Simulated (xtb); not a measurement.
# Geometry relaxation, with input and output: CH2NSn (part 1 of 3)

CH2NSn, multiplicity 2, computed with GFN2-xTB (xtb 6.7.1).

The geometry comes from this level: PBE0-D4/def2-TZVP.

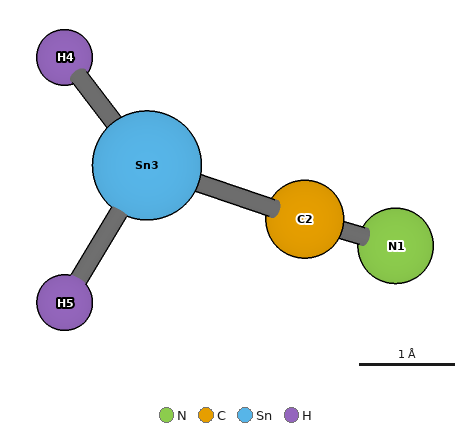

Fig. 1: The starting structure (ball-and-stick view, seen at a tilt; atoms are numbered from 1 in the order of the input). Sticks mark near contacts. Bond lengths as drawn: C–N 1.15 Å, C–Sn 2.12 Å and H–Sn 1.71 Å.

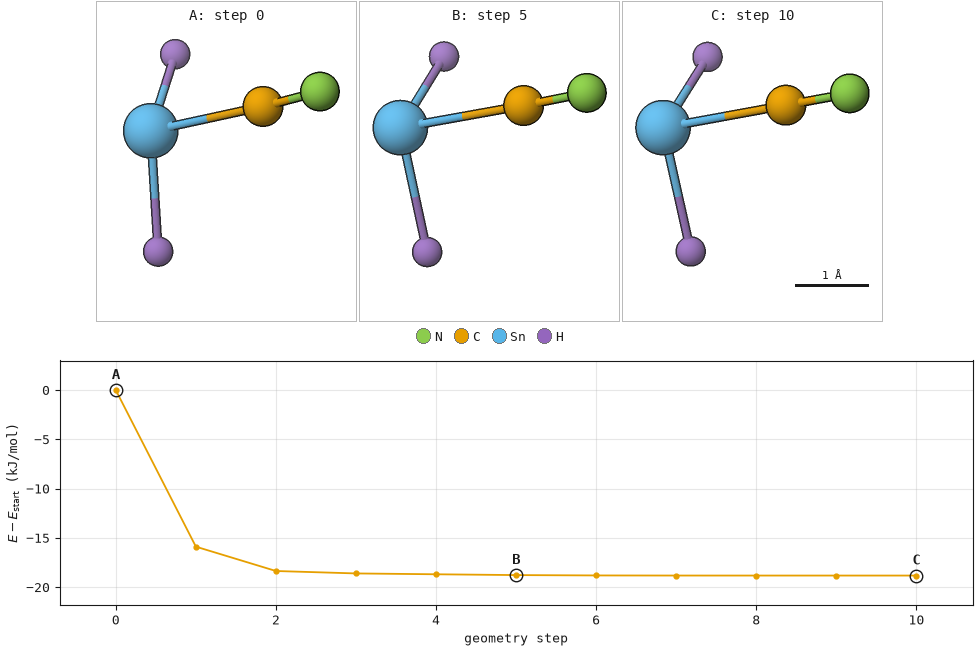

Fig. 2: Frames of the relaxation (ball-and-stick view, seen at a tilt) above the curves, on which the letters mark them (steps are counted from 0).

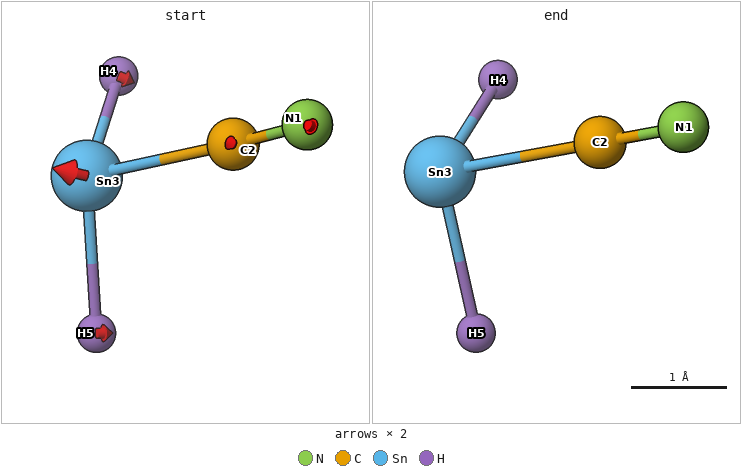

Fig. 3: Before (left) and after (right) the relaxation, at one scale (ball-and-stick view, seen at a tilt). The red arrows give the displacements, magnified 2 times. The atom that moves furthest after the best rigid fit is Sn3 (0.21 Å). Largest moves by element: Sn 0.21 Å, H 0.10 Å, N 0.09 Å, C 0.06 Å. Among the contacts that change: Sn3–H4 1.710 → 1.819 Å, C2–Sn3 2.115 → 2.195 Å, N1–C2 1.154 → 1.144 Å. Among the angles that change: H4–Sn3–H5 113.6° → 101.6°, C2–Sn3–H4 105.7° → 98.8°, N1–C2–Sn3 175.8° → 179.9°. After 10 geometry steps the energy has fallen by 18.8 kJ/mol. (Atoms are counted from 1 in the order of the input.)

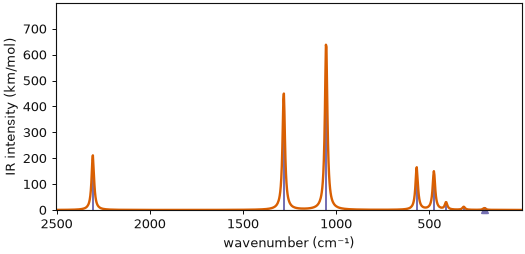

Fig. 4: Harmonic infrared spectrum, unscaled: sticks (degenerate modes added up, dark ones marked on the axis) with a Lorentzian envelope of 16 cm⁻¹ full width, scaled to the tallest stick. 9 modes from 202 to 2305 cm⁻¹, none imaginary. The strongest line is at 1053 cm⁻¹ (638 km/mol). All modes, in cm⁻¹ (km/mol): 202 (1.4), 204 (5.6), 315 (11.7), 410 (28), 475 (145), 567 (160), 1053 (638), 1281 (443), 2305 (207).

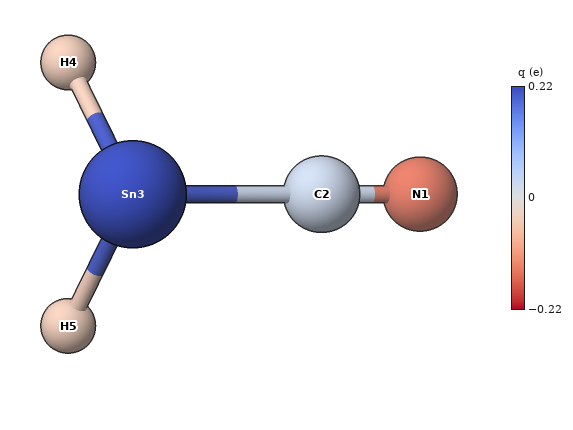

Fig. 5: Mulliken charges, as the colour of each atom (ball-and-stick view, seen on its broad side; atoms are numbered from 1 in the order of the input). By element: N −0.15, C +0.03, Sn +0.21 and H −0.04 e.

These pictures come from the run below.

## Input file (mol.xyz)
```
5

N      0.83380000    -1.53570000     1.66560000
C      0.50600000    -0.85150000     0.79600000
Sn     0.00960000     0.33110000    -0.88630000
H     -1.64850000     0.03820000    -1.18400000
H      0.34900000     1.94440000    -0.43260000
```

Command:
```bash
xtb mol.xyz --uhf 1 --ohess vtight --parallel 1 | tee out.txt
```

## What the program printed
```
* xtb version 6.7.1
   ID    Z sym.   atoms
    1    7 N      1
    2    6 C      2
    3   50 Sn     3
    4    1 H      4, 5

           -------------------------------------------------
          |                Calculation Setup                |
           -------------------------------------------------

          program call               : xtb mol.xyz --uhf 1 --ohess vtight --parallel 1
          coordinate file            : mol.xyz
          omp threads                :                     1

           -------------------------------------------------
          |                 G F N 2 - x T B                 |
           -------------------------------------------------

      * Hamiltonian:
        H0-scaling (s, p, d)           1.850000    2.230000    2.230000
        zeta-weighting                 0.500000
      * Dispersion:
        s8                             2.700000
        a1                             0.520000
        a2                             5.000000
        s9                             5.000000
      * Repulsion:
        kExp                           1.500000    1.000000
        rExp                           1.000000
      * Coulomb:
        alpha                          2.000000
        third order                    shell-resolved
        anisotropic                    true
        a3                             3.000000
        a5                             4.000000
        cn-shift                       1.200000
        cn-exp                         4.000000
        max-rad                        5.000000

          ...................................................
          :                      SETUP                      :
          :.................................................:
          :  # basis functions                  20          :
          :  # atomic orbitals                  19          :
          :  # shells                            9          :
          :  # electrons                        15          :
          :  max. iterations                   250          :
          :  Hamiltonian                  GFN2-xTB          :
          :  restarted?                      false          :
          :  GBSA solvation                  false          :
          :  PC potential                    false          :
          :  electronic temp.          300.0000000     K    :
          :  accuracy                    1.0000000          :
          :  -> integral cutoff          0.2500000E+02      :
          :  -> integral neglect         0.1000000E-07      :
          :  -> SCF convergence          0.1000000E-05 Eh   :
          :  -> wf. convergence          0.1000000E-03 e    :
          :  Broyden damping             0.4000000          :
          :  net charge                          0          :
          :  unpaired electrons                  1          :
          ...................................................

 iter      E             dE          RMSdq      gap      omega  full diag
   1     -7.4066290 -0.740663E+01  0.145E+01    2.55       0.0  T
   2     -7.4519132 -0.452842E-01  0.162E+01    0.54       1.0  T
   3     -8.1373329 -0.685420E+00  0.822E+00    2.86       1.0  T
   4     -8.1493270 -0.119941E-01  0.722E+00    2.72       1.0  T
   5     -8.1162229  0.331041E-01  0.499E+00    3.14       1.0  T
   6     -8.1784858 -0.622629E-01  0.182E+00    3.26       1.0  T
   7     -8.1760803  0.240553E-02  0.197E+00    3.17       1.0  T
   8     -8.1802978 -0.421756E-02  0.429E-01    3.30       1.0  T
   9     -8.1805245 -0.226663E-03  0.184E-01    3.32       1.0  T
  10     -8.1805407 -0.162007E-04  0.860E-02    3.32       1.0  T
  11     -8.1805528 -0.121106E-04  0.462E-02    3.31       1.0  T
  12     -8.1805560 -0.315972E-05  0.153E-02    3.31       2.9  T
  13     -8.1805562 -0.253947E-06  0.297E-03    3.31      15.0  T
  14     -8.1805562 -0.559356E-08  0.109E-03    3.31      41.2  T
  15     -8.1805562 -0.273856E-08  0.190E-04    3.31     235.7  T
  16     -8.1805562 -0.182551E-09  0.987E-06    3.31    4529.0  T

   *** convergence criteria satisfied after 16 iterations ***

         #    Occupation            Energy/Eh            Energy/eV
      -------------------------------------------------------------
         1        2.0000           -0.7954512             -21.6453
         2        2.0000           -0.6516214             -17.7315
         3        2.0000           -0.5158930             -14.0382
         4        2.0000           -0.4951817             -13.4746
         5        2.0000           -0.4941310             -13.4460
         6        2.0000           -0.4629590             -12.5978
         7        2.0000           -0.4320046             -11.7554
         8        1.0000           -0.3725366             -10.1372 (HOMO)
         9                         -0.2509637              -6.8291 (LUMO)
        10                         -0.2464816              -6.7071
        11                         -0.1773175              -4.8251
        12                         -0.1630695              -4.4373
        13                         -0.1588673              -4.3230
       ...                                ...                  ...
        19                          0.9088533              24.7312
      -------------------------------------------------------------
                  HL-Gap            0.1215729 Eh            3.3082 eV
             Fermi-level           -0.3570103 Eh           -9.7147 eV

 SCC (total)                   0 d,  0 h,  0 min,  0.003 sec
 SCC setup                      ...        0 min,  0.000 sec (  2.307%)
 Dispersion                     ...        0 min,  0.000 sec (  0.848%)
 classical contributions        ...        0 min,  0.000 sec (  0.210%)
 integral evaluation            ...        0 min,  0.000 sec ( 10.847%)
 iterations                     ...        0 min,  0.002 sec ( 68.063%)
 molecular gradient             ...        0 min,  0.000 sec ( 15.144%)
 printout                       ...        0 min,  0.000 sec (  2.128%)

         :::::::::::::::::::::::::::::::::::::::::::::::::::::
         ::                     SUMMARY                     ::
         :::::::::::::::::::::::::::::::::::::::::::::::::::::
         :: total energy              -8.073344419199 Eh    ::
         :: gradient norm              0.050046561650 Eh/a0 ::
         :: HOMO-LUMO gap              3.308166953358 eV    ::
         ::.................................................::
         :: SCC energy                -8.180555873197 Eh    ::
         :: -> isotropic ES            0.005140935668 Eh    ::
         :: -> anisotropic ES          0.002206748095 Eh    ::
         :: -> anisotropic XC          0.014395729504 Eh    ::
         :: -> dispersion             -0.002341858020 Eh    ::
         :: repulsion energy           0.107211453998 Eh    ::
         :: add. restraining           0.000000000000 Eh    ::
         :: total charge               0.000000000000 e     ::
         :::::::::::::::::::::::::::::::::::::::::::::::::::::

      -----------------------------------------------------------
     |                   =====================                   |
     |                        A N C O P T                        |
     |                   =====================                   |
     |               Approximate Normal Coordinate               |
     |                Rational Function Optimizer                |
      -----------------------------------------------------------

          ...................................................
          :                      SETUP                      :
          :.................................................:
          :   optimization level         verytight          :
          :   max. optcycles                   200          :
          :   ANC micro-cycles                  20          :
          :   degrees of freedom                 9          :
          :.................................................:
          :   RF solver                   davidson          :
          :   write xtbopt.log                true          :
          :   linear?                        false          :
          :   energy convergence         0.1000000E-06 Eh   :
          :   grad. convergence          0.2000000E-03 Eh/α :
          :   maximum RF displ.          1.0000000          :
          :   Hlow (freq-cutoff)         0.1000000E-01      :
          :   Hmax (freq-cutoff)         5.0000000          :
          :   S6 in model hess.         20.0000000          :
          ...................................................

generating ANC from exact Hessian ...
Using Lindh-Hessian (1995)
 Shifting diagonal of input Hessian by    1.0156957139185782E-002
 Lowest  eigenvalues of input Hessian
    0.010000    0.000000    0.000000    0.000000    0.000000    0.000000
    0.000000    0.011723    0.012260    0.012577    0.081319    0.125921
    0.202679    0.206409    2.193581
 Highest eigenvalues
    0.012577    0.081319    0.125921    0.202679    0.206409    2.193581

........................................................................
.............................. CYCLE    1 ..............................
........................................................................

 iter      E             dE          RMSdq      gap      omega  full diag
   1     -8.1805562 -0.818056E+01  0.529E-06    3.31       0.0  T
   2     -8.1805562  0.124345E-13  0.340E-06    3.31   13142.2  T
   3     -8.1805562 -0.550671E-13  0.243E-06    3.31   18384.4  T
     SCC iter.                  ...        0 min,  0.000 sec
     gradient                   ...        0 min,  0.000 sec
 * total energy  :    -8.0733444 Eh     change       -0.2700062E-12 Eh
   gradient norm :     0.0500465 Eh/α   predicted     0.0000000E+00 (-100.00%)
   displ. norm   :     0.6186515 α      lambda       -0.1697877E-01
   maximum displ.:     0.5679496 α      in ANC's #2, #6, #3, ...

........................................................................
.............................. CYCLE    2 ..............................
........................................................................
```

Run time: the xtb run behind this (5 atoms in its input) took 0.08 s of wall time on one thread of Arm Neoverse V1. The host was shared with other jobs.
